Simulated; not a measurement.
# C2HO2 (SMILES O=C=C[O-]) (charge −1): what the fields show

```xyz
5

C    -0.7143    0.0854   -0.1737
C     0.4553    0.0727    0.6313
O    -1.8625    0.5233   -0.2354
O     0.8299   -0.8288    1.4708
H     1.2277    0.7707    0.1595
```

Geometry: BLYP-D3(BJ)/def2-SVPD; the highest occupied orbital lies above zero, a sign that basis and functional describe the outermost electron poorly.

Level of theory: isolated molecule in a Gaussian basis; Kohn-Sham density functional theory, functional PBE0.

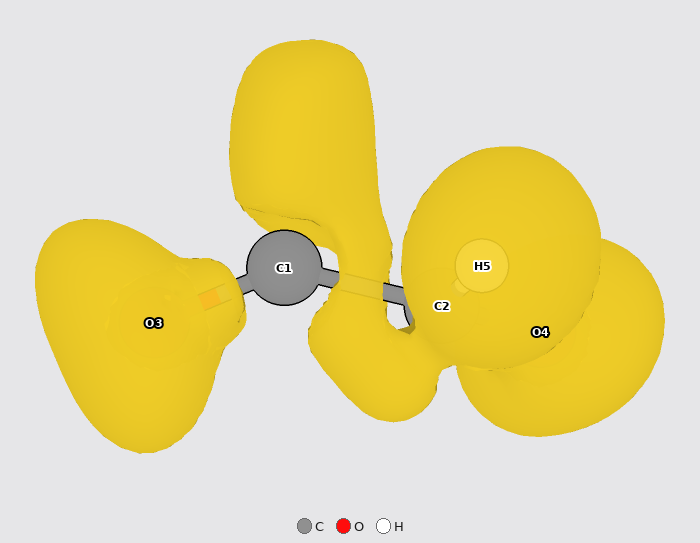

Figure 1. Isosurface of the ELF at 0.75 (yellow), seen from one side. Only the valence region is drawn (cores and ρ < 0.01 e/Å³ removed).

What do the ELF domains correspond to?

Answer. The ELF exceeds this value in two regions on O in which the atom's valence shell and bonds are merged and one joined region spread over several atoms (C, H), in which their bonds and any lone pairs are merged. Along the contacts the grid gives the following. C–O (1.23 Å): the ELF peaks at about 0.85 between the atoms, as expected for a polar covalent bond. C–C (1.42 Å): the ELF peaks at about 0.95 between the atoms; localised, covalent bonding.

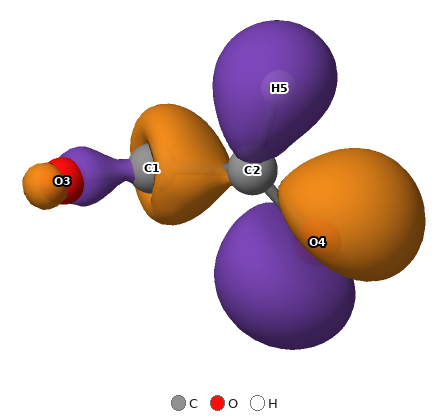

Figure 2. The HOMO−1 at ±0.1 Å⁻³ᐟ² (orange and purple are the two phases), seen across its widest extent.

What is the character of this orbital?

Answer. By Hirshfeld shares it lies mainly on O4 (about 70 %), C2 (about 10 %), H5 (about 10 %) and C1 (about 5 %); largely a lone pair of O4. Its energy is −1.68 eV.

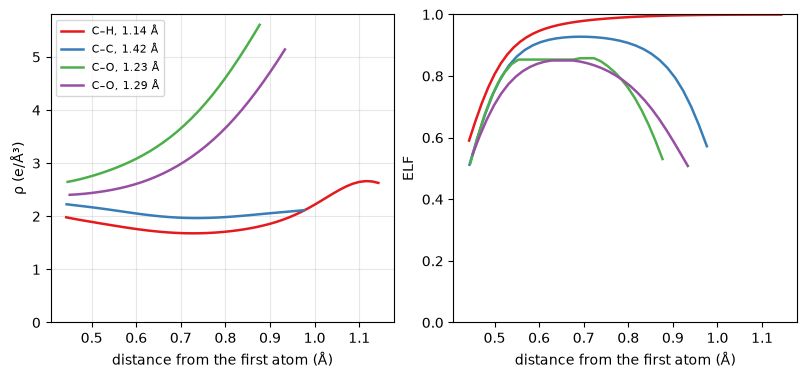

Figure 3. Electron density and ELF along straight lines between neighbouring atoms. The curves leave out the atomic cores.

Compare the contacts.

Answer. C–H (1.14 Å): ρ at the midpoint is about 1.8 e/Å³; the ELF climbs to about 1 towards the hydrogen, as it does in any bond to H: a covalent bond by its length.
C–C (1.42 Å): ρ is about 2 e/Å³ halfway; the ELF peaks at about 0.95 between the atoms: a covalent bond.
C–O (1.23 Å): ρ is about 3.2 e/Å³ halfway; the ELF peaks at about 0.85 between the atoms: a polar covalent bond.
C–O (1.29 Å): ρ at the midpoint is about 2.7 e/Å³; the ELF peaks at about 0.85 between the atoms; a polar covalent bond.

The run behind this (5 atoms in its input) took 11 s of wall time on one thread of AMD EPYC (Zen 3). Command: `dft run input.yaml --threads 1 --pin off --max-ram 2610MiB --events-out events.jsonl --progress --plain --runs-dir runs`. The host was shared, and the program was a development build.
